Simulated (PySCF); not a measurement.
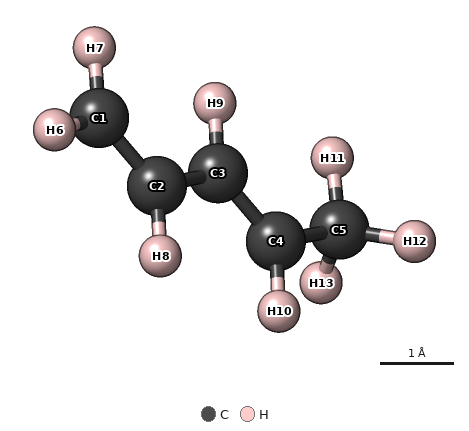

Figure 1. The structure as given in the input (ball-and-stick view, seen at a tilt; atoms are numbered from 1 in the order of the input). Bond lengths as drawn: C–C 1.33 to 1.49 Å and C–H 1.08 to 1.09 Å.

**C₅H₈: excited-state calculation**

C₅H₈ (trans-1,3-pentadiene), computed with TDDFT B3LYP/6-311+G(2d,p), vertical, gas phase, core orbitals frozen in the response (PySCF 2.14.0).

The geometry comes from this level: GFN2-xTB. It belongs to a series of runs on one base structure; here: B3LYP/6-311+G(2d,p); 25 states.

Input
```
{"job": {"kind": "uv", "xc": "B3LYP", "basis": "6-311+G(2d,p)", "nstates": 25, "ntriplets": 0, "tda": false}, "charge": 0, "multiplicity": 1}
C     -2.587530     0.549428     0.206883
C     -1.513697    -0.147195    -0.151000
C     -0.165044     0.194138     0.238160
C      0.910465    -0.504911    -0.120668
C      2.307735    -0.170825     0.271385
H     -3.580457     0.268182    -0.099573
H     -2.509190     1.431056     0.822227
H     -1.620835    -1.028840    -0.770163
H     -0.053597     1.074676     0.858227
H      0.796428    -1.385293    -0.741075
H      2.337508     0.722067     0.890889
H      2.754111    -0.998074     0.823988
H      2.919714    -0.003924    -0.615359
```

The first line tells a small driver script what to run in PySCF; the rest is the geometry in Å.

Machine: 1 CPU thread, shared host.

Launch command:
```bash
OMP_NUM_THREADS=1 python <driver script> task.json out
```

The program's output
```
coarse grid: 10392 points
cycle   1  E = -195.3240575636  dE =  4.406e-01  |g| = 4.345e-01  |ddm| = 4.169e+00
cycle   2  E = -195.3137004713  dE =  1.036e-02  |g| = 4.806e-01  |ddm| = 9.610e-01
cycle   3  E = -195.3768924220  dE = -6.319e-02  |g| = 3.953e-02  |ddm| = 6.045e-01
cycle   4  E = -195.3768355592  dE =  5.686e-05  |g| = 4.272e-02  |ddm| = 6.808e-02
cycle   5  E = -195.3773017707  dE = -4.662e-04  |g| = 4.394e-03  |ddm| = 3.805e-02
cycle   6  E = -195.3773055885  dE = -3.818e-06  |g| = 2.127e-03  |ddm| = 9.394e-03
final grid: 99016 points
cycle   7  E = -195.3754770140  dE = -3.897e-05  |g| = 7.385e-03  |ddm| = 9.354e-02
cycle   8  E = -195.3754586074  dE =  1.841e-05  |g| = 1.089e-02  |ddm| = 2.007e-02
cycle   9  E = -195.3754905118  dE = -3.190e-05  |g| = 2.198e-03  |ddm| = 1.254e-02
cycle  10  E = -195.3754917955  dE = -1.284e-06  |g| = 1.998e-04  |ddm| = 2.070e-03
cycle  11  E = -195.3754918006  dE = -5.084e-09  |g| = 1.454e-04  |ddm| = 3.625e-04
cycle  12  E = -195.3754918057  dE = -5.139e-09  |g| = 2.774e-05  |ddm| = 1.304e-04
cycle  13  E = -195.3754918059  dE = -1.771e-10  |g| = 7.064e-06  |ddm| = 4.318e-05
```

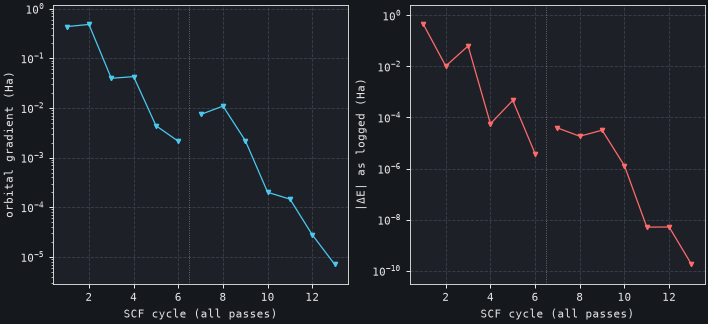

Figure 2. Convergence of the self-consistent field: orbital gradient and size of the energy change against the SCF cycle. The dotted line marks the change from a coarse to the final integration grid. The first 6 cycles use a coarse grid, the final grid takes over at cycle 7, and the field converges after 13 cycles in all.

```
converged SCF energy = -195.3754918059

Static polarisability (au): isotropic 68.800, principal 43.696 53.541 109.163

Singlet excitations
state   eV       nm        f      main configurations
  1   5.5844    222.0   0.74518   H->L 0.95
  2   5.7155    216.9   0.00130   H->L+1 0.95
  3   5.9843    207.2   0.00002   H->L+3 0.78, H->L+2 0.19
  4   6.0389    205.3   0.01145   H->L+2 0.76, H->L+3 0.20
  5   6.4040    193.6   0.00546   H->L+4 0.90, H-1->L 0.09
  6   6.7245    184.4   0.01580   H->L+5 0.96
  7   6.8467    181.1   0.00022   H->L+6 0.97
  8   6.8548    180.9   0.01495   H->L+7 0.97
  9   7.3195    169.4   0.00025   H-2->L 0.98
 10   7.5240    164.8   0.00622   H->L+8 0.93
 11   7.5823    163.5   0.00107   H-1->L 0.76
 12   7.5964    163.2   0.00090   H->L+10 0.76, H->L+11 0.18
 13   7.7248    160.5   0.02153   H->L+9 0.94
 14   7.8008    158.9   0.00122   H->L+11 0.79, H->L+10 0.18
 15   7.9975    155.0   0.00109   H-3->L 0.96
 16   8.3143    149.1   0.02473   H-1->L+1 0.78, H-4->L 0.14
 17   8.3322    148.8   0.00006   H-4->L 0.80, H-1->L+1 0.12
 18   8.4067    147.5   0.03005   H->L+12 0.94
 19   8.5304    145.3   0.00066   H-1->L+3 0.74, H-1->L+2 0.17
 20   8.5600    144.8   0.01495   H->L+14 0.85
 21   8.6007    144.2   0.00595   H->L+13 0.82
 22   8.6369    143.6   0.01511   H-1->L+2 0.68, H-1->L+3 0.15, H->L+14 0.10
 23   8.9652    138.3   0.02644   H-2->L+1 0.87
 24   9.0787    136.6   0.00653   H->L+16 0.96
 25   9.1015    136.2   0.05048   H-1->L+4 0.86
```

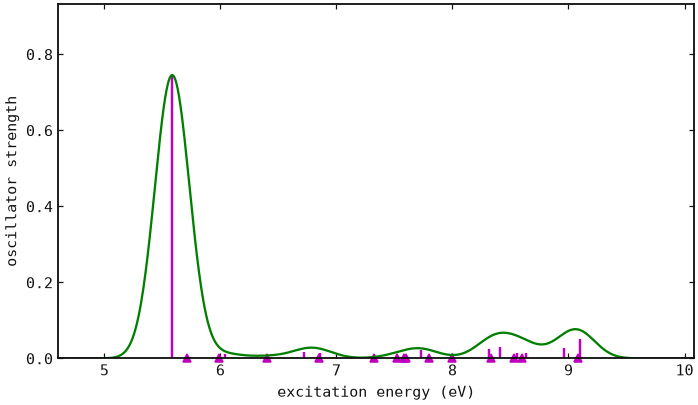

Figure 3. Computed excitations as sticks (degenerate states added up, dark ones marked on the axis), with a Gaussian envelope of 0.35 eV full width at half maximum, scaled to the tallest. Of the 25 states the lowest lies at 5.58 eV (f = 0.745); the strongest line is at 5.58 eV, or 222 nm (f = 0.745).

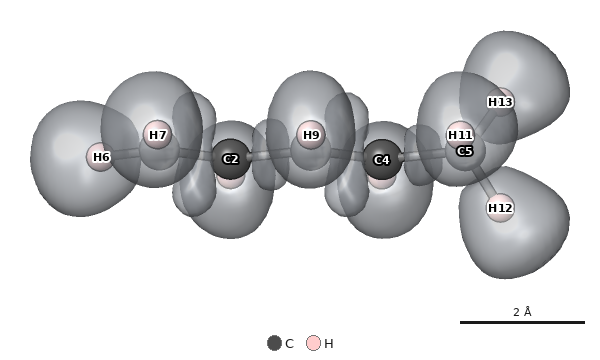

Figure 4. Isosurface of the electron localisation function at 0.8 (grey), seen from the side. Only the valence region is drawn (cores and ρ < 0.01 e/Å³ removed). Profiles from the grid: C–C (1.33 Å): the ELF peaks at about 0.95 between the atoms (a double or triple bond).

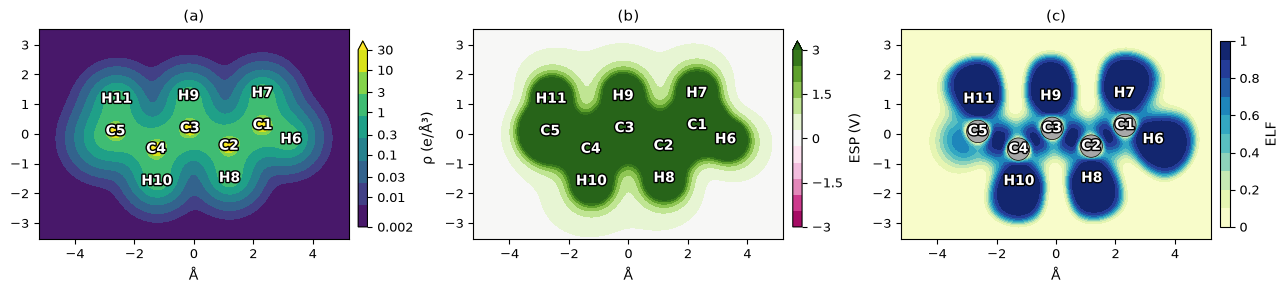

Figure 5. (a) electron density; (b) molecular electrostatic potential; (c) ELF on the plane of atoms C1, C2 and C3. Grey discs, where drawn, cover atomic cores. C–C (1.49 Å): ρ is about 1.7 e/Å³ halfway; the ELF peaks at about 0.95 between the atoms (a shared electron pair). The potential has no marked negative region in this plane.

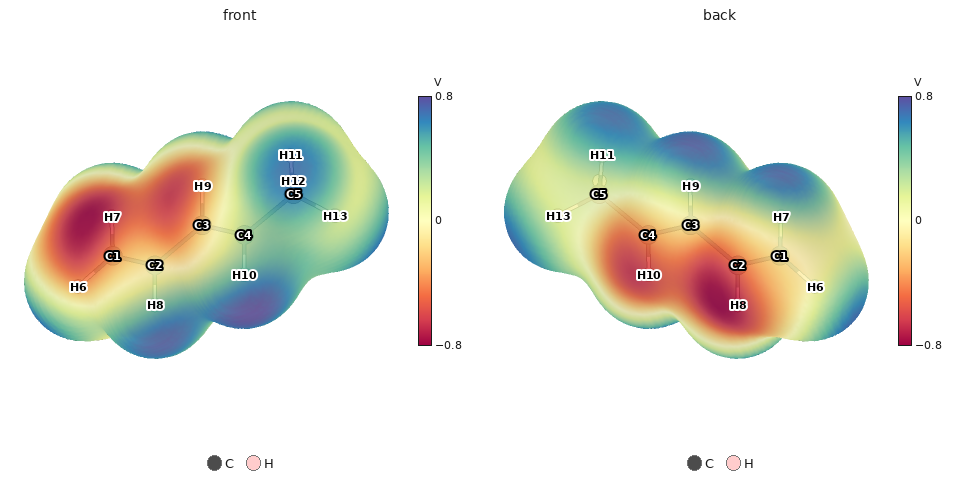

Figure 6. The electrostatic potential painted on the density surface at 0.002 e/bohr³, seen at a tilt and from behind; the colour scale runs from red (negative) to blue (positive).

Key numbers

- outcome: converged
- total energy: −195.375492 hartree
- HOMO: −6.27 eV
- LUMO: −0.82 eV
- dipole moment: 0.70 D
- mean polarisability: 68.80 a.u.
- lowest excitation: 5.58 eV
- wall time: 27 s
- peak memory: 0.78 GiB

Settings chosen away from the usual ones: B3LYP/6-311+G(2d,p); 25 states.

Hardware used: one thread of Arm Neoverse V1. The machine was shared with other jobs.
